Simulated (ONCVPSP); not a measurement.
**Pseudopotential generation for I**

Iodine (I, Z = 53), core [Kr], reference valence 4d10 5s2 5p5, valence charge 17. Level asked for: ONCV potential, PBEsol, fully relativistic, made with ONCVPSP 4.0.1.

**Outcome**

| quantity | value |
| --- | --- |
| outcome | ended with an error |
| hardware | 1 CPU thread, shared host |

**What went wrong**

The generator stopped with the message “ERROR pspot: first pseudo wave function has node, program will stop”. In words: the optimised pseudo-wave of the first projector has a node, so the radial equation cannot be inverted for a potential. It was at work on the s channel when it stopped.

**Input**
```
# ATOM AND REFERENCE CONFIGURATION
# atsym  z   nc   nv     iexc    psfile
  I 53.00    8    3  -116133      upf
#
#   n    l    f
    1    0    2.00
    2    0    2.00
    2    1    6.00
    3    0    2.00
    3    1    6.00
    3    2   10.00
    4    0    2.00
    4    1    6.00
    4    2   10.00
    5    0    2.00
    5    1    5.00
#
# PSEUDOPOTENTIAL AND OPTIMIZATION
# lmax
    2
#
#   l,   rc,      ep,       ncon, nbas, qcut
    0    1.70    0.00    3    6    4.00
    1    1.75    0.00    3    6    5.50
    2    1.45    0.00    4    8   10.70
#
# LOCAL POTENTIAL
# lloc, lpopt,  rc(5),   dvloc0
    4    4    1.15    0.00
#
# VANDERBILT-KLEINMAN-BYLANDER PROJECTORs
# l, nproj, debl
    0    2    1.70
    1    3    2.00
    2    2    0.50
#
# MODEL CORE CHARGE
# icmod, fcfact, rcfact
    3    4.00    1.05
#
# LOG DERIVATIVE ANALYSIS
# epsh1, epsh2, depsh
   -3.00    5.00    0.02
#
# OUTPUT GRID
# rlmax, drl
    6.00    0.01
#
# TEST CONFIGURATIONS
# ncnf
    4
# nvcnf
#   n    l    f
    3
    4    2   10.00
    5    0    2.00
    5    1    4.00
#
    3
    4    2   10.00
    5    0    2.00
    5    1    3.00
#
    3
    4    2   10.00
    5    0    2.00
    5    1    2.00
#
    3
    4    2   10.00
    5    0    2.00
    5    1    4.50
#
```

Command:
```bash
oncvpspr.x < I.dat > I.out
```

**Log (extracts)**
```
ONCVPSP  (Optimized Norm-Conservinng Vanderbilt PSeudopotential)
relativistic version 4.0.1

#   n    l    f        energy (Ha)
    1    0    2.00    -1.2106851D+03
    2    0    2.00    -1.8699968D+02
    2    1    6.00    -1.6450145D+02    -1.7547147D+02
    3    0    2.00    -3.7734213D+01
    3    1    6.00    -3.0903523D+01    -3.2967602D+01
    3    2   10.00    -2.2064903D+01    -2.2499104D+01
    4    0    2.00    -6.6202969D+00
    4    1    6.00    -4.5535693D+00    -4.9568784D+00
    4    2   10.00    -1.8175575D+00    -1.8806380D+00
    5    0    2.00    -6.4043416D-01
    5    1    5.00    -2.4933359D-01    -2.8652038D-01

Reference configufation results
  iterations    25
  all-electron total energy (Ha)   -7.11605183D+03

Begin loop to  construct optimized pseudo wave functions
and semi-local pseudopoentials for all angular momenta

   Wellstate for l =  0  n =  6 kap= -1
     eigenvalue =   1.0596
     asymptotic potential =   1.5596
     half-point radius =  3.0058

Calculating optimized projector #   1

 for l=   0

    Fraction of norm inside rc  0.379237
    Optimizing pswf for qcut=   3.99 a_B^-1,  ecut=   7.97 Ha
    Residual kinetic energy error=  1.58D-03 Ha
 ERROR pspot:  first pseudo wave function has node,          program will stop
 ERROR pspot: try changing psp parameters for this l
```

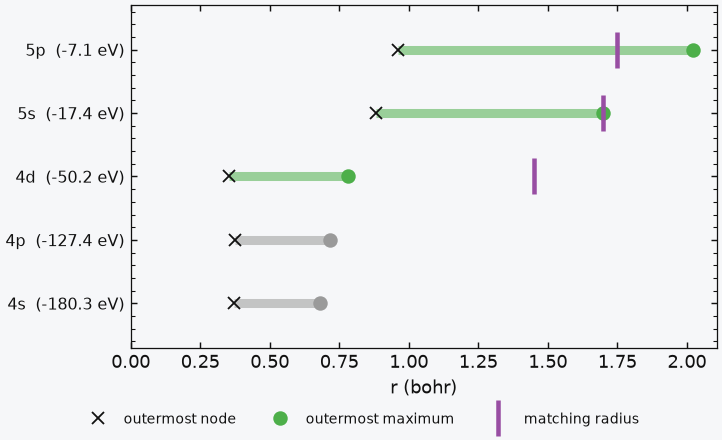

*Outer shells of the all-electron reference atom: each bar runs from the outermost node (or the nucleus) to the outermost maximum of u(r); the tick is the radius chosen for the pseudo-wave. Shells without a tick have no pseudo-wave of their own. Levels, nodes and maxima are from ld1.x, scalar-relativistic.*

- Radii against the shells: 4d: 1.45 bohr, outside the maximum; 5s: 1.70 bohr, outside the maximum; 5p: 1.75 bohr, between node and maximum.

Time and hardware: the ONCVPSP run behind this lasted 0.28 s of wall time on one thread (processor not recorded).
